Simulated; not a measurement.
# Calculations on CH6O2S2Si

**1. Relaxation**

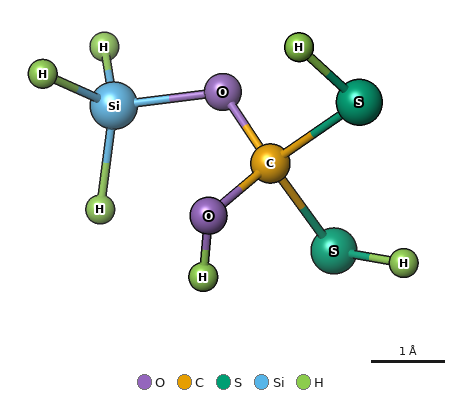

Starting structure of CH6O2S2Si. Style: ball-and-stick. Shown at a tilt.

The run was meant to prepare an end point of a later path (torsion) calculation, from a guessed geometry; whether the relaxed structure still is that end point isn't judged here.

Method: RKS PBE0-D4/6-31G*.

The input:
```yaml
crystal:
  periodic: [false, false, false]
  atoms:
    - { symbol: O, position_ang: [-1.2915, -0.1857, -0.5936] }
    - { symbol: C, position_ang: [-0.51, -0.217, 0.5332] }
    - { symbol: S, position_ang: [-0.2009, -1.9672, 0.877] }
    - { symbol: S, position_ang: [-1.3857, 0.4452, 1.9475] }
    - { symbol: O, position_ang: [0.6847, 0.5366, 0.4033] }
    - { symbol: Si, position_ang: [1.5126, 0.6796, -1.0052] }
    - { symbol: H, position_ang: [-1.2283, -1.0218, -0.9972] }
    - { symbol: H, position_ang: [-1.23, -2.1213, 1.6296] }
    - { symbol: H, position_ang: [-1.5831, 1.6783, 1.4744] }
    - { symbol: H, position_ang: [0.993, 1.8077, -1.7669] }
    - { symbol: H, position_ang: [1.3467, -0.5869, -1.7655] }
    - { symbol: H, position_ang: [2.9693, 0.8973, -0.7028] }
basis:
  gaussian: { orbitals: "6-31G*" }
hamiltonian:
  xc: pbe0
  dispersion: d4
relax:
  f_tol: 0.015
  max_steps: 40
```

Run as
```bash
dft run input.yaml --threads 2 --pin off --max-ram 3072MiB --backend cpu --events-out ev --progress --plain --runs-dir out
```

Q: What does the optimiser find from here?

A: The energy falls by 0.507 eV in 15 accepted moves (18 points after the start). Largest force component: 2.6 eV/Å at the start, 0.008 eV/Å at the end. The line search rejected the trial steps at points 4, 11, 15 of the run, counted from 0. The atom that moves furthest after the best rigid fit is H10 (0.97 Å). Largest moves by element: H 0.97 Å, O 0.86 Å, S 0.66 Å, C 0.28 Å, Si 0.14 Å. Near-neighbour distances that change, for instance: S3–H8 1.284 → 1.345 Å, C2–S4 1.790 → 1.836 Å, O5–Si6 1.640 → 1.684 Å, O1–H7 0.931 → 0.973 Å. Bond angles that change, for instance: S3–C2–O5 112.8° → 103.5°, O1–C2–S3 106.0° → 113.0°, S4–C2–O5 106.7° → 113.6°. Among other motions, groups turn about C2–O5 by about 75°, O5–Si6 by about 40°, O1–C2 by about 40°. Cost: 61 s on 2 threads of INTEL(R) XEON(R) PLATINUM 8581C CPU @ 2.10GHz (Emerald Rapids), with other jobs on the host, peak memory 0.31 GiB.

History of the run:

```tsv
step	E − E(0), eV	largest force component, eV/Å	note
0	0.0000	2.6346	
1	-0.3337	0.8393	
2	-0.3676	1.1351	
3	-0.4193	0.3586	
4	-0.3233	1.1498	rejected
5	-0.4355	0.1545	
6	-0.4441	0.2298	
7	-0.4503	0.2283	
8	-0.4577	0.4182	
9	-0.4670	0.3215	
10	-0.4859	0.2455	
11	-0.4513	0.8416	rejected
12	-0.4958	0.1216	
13	-0.5019	0.0730	
14	-0.5042	0.1054	
15	-0.4709	0.5565	rejected
16	-0.5065	0.0201	
17	-0.5067	0.0134	
18	-0.5068	0.0080
```

The structure at the end:

```xyz
12

O    -1.1908   -0.4669   -0.5232
C    -0.3765   -0.4519    0.6040
S    -0.3720   -2.0512    1.5077
S    -1.0418    0.8520    1.7126
O     0.9517   -0.2674    0.2685
Si    1.4057    0.7667   -0.9800
H    -0.9441   -1.2571   -1.0337
H    -1.6949   -2.0485    1.7524
H    -1.3653    1.6962    0.7132
H     0.7039    2.0739   -0.8796
H     1.1352    0.1599   -2.3112
H     2.8656    0.9390   -0.7969
```

After the run, drawn alike:

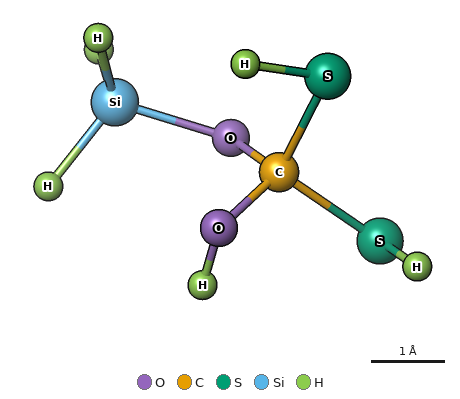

**2. Relaxation**

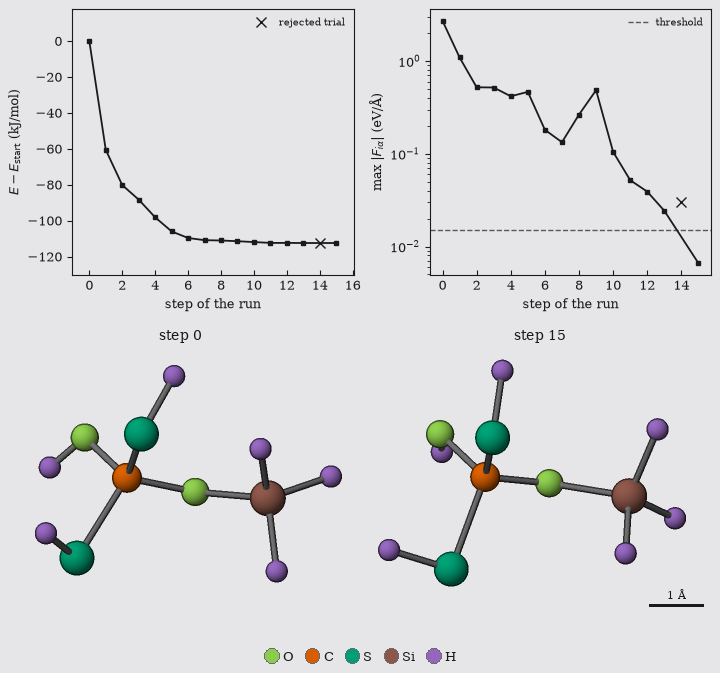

First and last geometry of a relaxation of CH6O2S2Si, with the history of the run. The picture is a ball-and-stick view, seen face on.

The run was meant to prepare an end point of a later path (torsion) calculation, from a guessed geometry; whether the relaxed structure still is that end point isn't judged here.

All numbers below come from RKS PBE0-D4/6-31G*.

Input file:
```yaml
crystal:
  periodic: [false, false, false]
  atoms:
    - { symbol: O, position_ang: [-1.2915, -0.1857, -0.5936] }
    - { symbol: C, position_ang: [-0.51, -0.217, 0.5332] }
    - { symbol: S, position_ang: [-0.2009, -1.9672, 0.877] }
    - { symbol: S, position_ang: [-1.3857, 0.4452, 1.9475] }
    - { symbol: O, position_ang: [0.6847, 0.5366, 0.4033] }
    - { symbol: Si, position_ang: [1.37661, 1.35228, 1.64655] }
    - { symbol: H, position_ang: [-1.2283, -1.0218, -0.9972] }
    - { symbol: H, position_ang: [-1.23, -2.1213, 1.6296] }
    - { symbol: H, position_ang: [-1.5831, 1.6783, 1.4744] }
    - { symbol: H, position_ang: [2.28609, 0.47011, 2.36586] }
    - { symbol: H, position_ang: [0.29102, 1.82935, 2.54293] }
    - { symbol: H, position_ang: [2.13475, 2.53166, 1.10333] }
basis:
  gaussian: { orbitals: "6-31G*" }
hamiltonian:
  xc: pbe0
  dispersion: d4
relax:
  f_tol: 0.015
  max_steps: 40
```

Run as
```bash
dft run input.yaml --threads 2 --pin off --max-ram 3072MiB --backend cpu --events-out ev --progress --plain --runs-dir out
```

> What do the curves and the structures tell?

It converged. The atom that moves furthest after the best rigid fit is H11 (1.03 Å). Largest moves by element: H 1.03 Å, S 0.36 Å, O 0.32 Å, C 0.21 Å, Si 0.10 Å. Some distances before and after: S4–Si6 2.923 → 3.219 Å, S3–H8 1.284 → 1.346 Å, O5–Si6 1.640 → 1.687 Å, C2–S4 1.790 → 1.834 Å. Among the angles between lasting bonds that change: S4–C2–O5 106.7° → 114.2°, S3–C2–O5 112.8° → 105.7°, O1–C2–S3 106.0° → 112.9°. Among other motions, groups turn about O1–C2 by about 55°, O5–Si6 by about 45°, C2–S3 by about 35°. After 14 accepted moves (15 points after the start) the energy has fallen by 112.4 kJ/mol. The largest force component goes from 2.7 to 0.0066 eV/Å. The line search rejected the trial step at point 14 of the run, counted from 0. Cost: 53 s on 2 threads of INTEL(R) XEON(R) PLATINUM 8581C CPU @ 2.10GHz (Emerald Rapids) (shared host), peak memory 0.31 GiB.

**3. Path**

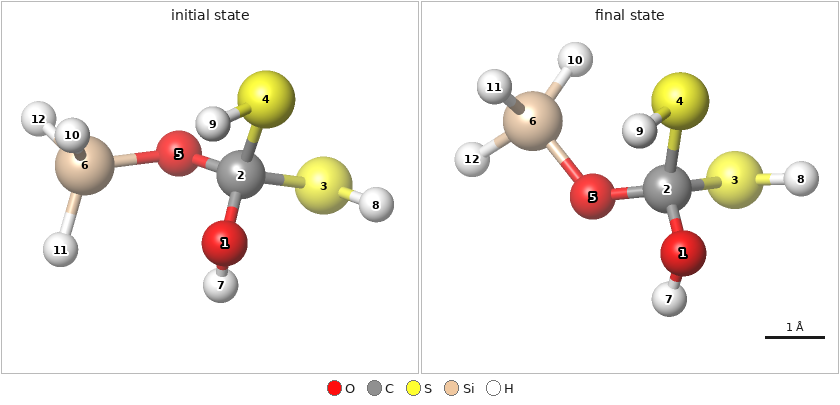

The two relaxed end points of a path for CH₆O₂S₂Si. A ball-and-stick model, seen from a free direction.

Method: RKS PBE0-D4/6-31G*.

Input file:
```yaml
crystal:
  periodic: [false, false, false]
  atoms:
    - { symbol: O, position_ang: [-1.166599, -0.507774, -0.539917] }
    - { symbol: C, position_ang: [-0.378991, -0.448857, 0.604618] }
    - { symbol: S, position_ang: [-0.355638, -2.028345, 1.542159] }
    - { symbol: S, position_ang: [-1.101667, 0.860613, 1.669974] }
    - { symbol: O, position_ang: [0.951569, -0.237849, 0.295211] }
    - { symbol: Si, position_ang: [1.408357, 0.78121, -0.964643] }
    - { symbol: H, position_ang: [-0.888735, -1.301978, -1.027796] }
    - { symbol: H, position_ang: [-1.683544, -2.053974, 1.757033] }
    - { symbol: H, position_ang: [-1.422934, 1.675425, 0.645735] }
    - { symbol: H, position_ang: [0.672333, 2.07206, -0.90787] }
    - { symbol: H, position_ang: [1.183644, 0.140231, -2.288228] }
    - { symbol: H, position_ang: [2.859006, 0.994039, -0.752475] }
basis:
  gaussian: { orbitals: "6-31G*" }
hamiltonian:
  xc: pbe0
  dispersion: d4
neb:
  order_check: false
  images: 7
  f_tol: 0.03
  max_iterations: 58
  initial_path: idpp
  final_atoms:
    - { symbol: O, position_ang: [-1.63718346, -1.17418529, -0.41292765] }
    - { symbol: C, position_ang: [-0.601605, -0.51862583, 0.20848103] }
    - { symbol: S, position_ang: [0.09202644, -1.46539067, 1.64396797] }
    - { symbol: S, position_ang: [-1.26948203, 1.06363372, 0.85328669] }
    - { symbol: O, position_ang: [0.44449556, -0.37014232, -0.68161751] }
    - { symbol: Si, position_ang: [1.5648443, 0.89060426, -0.66355409] }
    - { symbol: H, position_ang: [-1.24293363, -1.94696489, -0.85076024] }
    - { symbol: H, position_ang: [-1.07511704, -1.56336095, 2.30626791] }
    - { symbol: H, position_ang: [-1.9227231, 1.3705337, -0.28598858] }
    - { symbol: H, position_ang: [2.08597759, 1.13253609, 0.7048738] }
    - { symbol: H, position_ang: [0.99659011, 2.13772214, -1.23612175] }
    - { symbol: H, position_ang: [2.64191126, 0.38844106, -1.55210658] }
```

Run as
```bash
dft run input.yaml --threads 2 --pin off --max-ram 3072MiB --backend cpu --events-out ev --progress --plain --runs-dir out
```

Q: What barrier does the band find between them, and by what path?

A: The energy climbs by 0.033 eV to image 3 and then falls by 0.062 eV, so the end point sits at −0.029 eV. The motion is a rotation about the C2–O5 bond by about 115°. No bond forms or breaks between the ends. Bond angles that change up to the highest image, for instance: C2–O5–Si6 121.4° → 125.4°. The band converged in 10 iterations. The largest component of the band force went from 1.4 to 0.016 eV/Å. The climbing image converged on the top of the path. Its vibrational analysis gives one imaginary mode (89i cm⁻¹), as a transition state must have.

Energies of the converged images:

```json
{"image": "0", "path (Å)": "0.00", "E (eV)": "0.000"}
{"image": "1", "path (Å)": "0.55", "E (eV)": "0.009"}
{"image": "2", "path (Å)": "1.09", "E (eV)": "0.025"}
{"image": "3", "path (Å)": "1.64", "E (eV)": "0.033"}
{"image": "4", "path (Å)": "2.29", "E (eV)": "0.022"}
{"image": "5", "path (Å)": "2.94", "E (eV)": "0.003"}
{"image": "6", "path (Å)": "3.59", "E (eV)": "-0.005"}
{"image": "7", "path (Å)": "4.23", "E (eV)": "-0.018"}
{"image": "8", "path (Å)": "4.88", "E (eV)": "-0.029"}
```

The geometry at the top of the path:

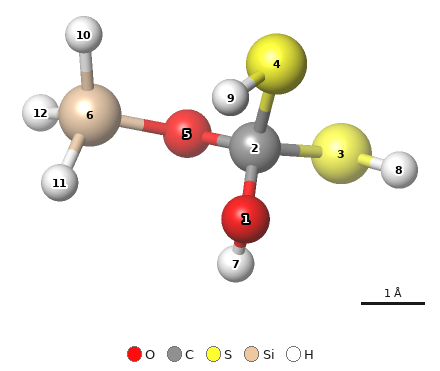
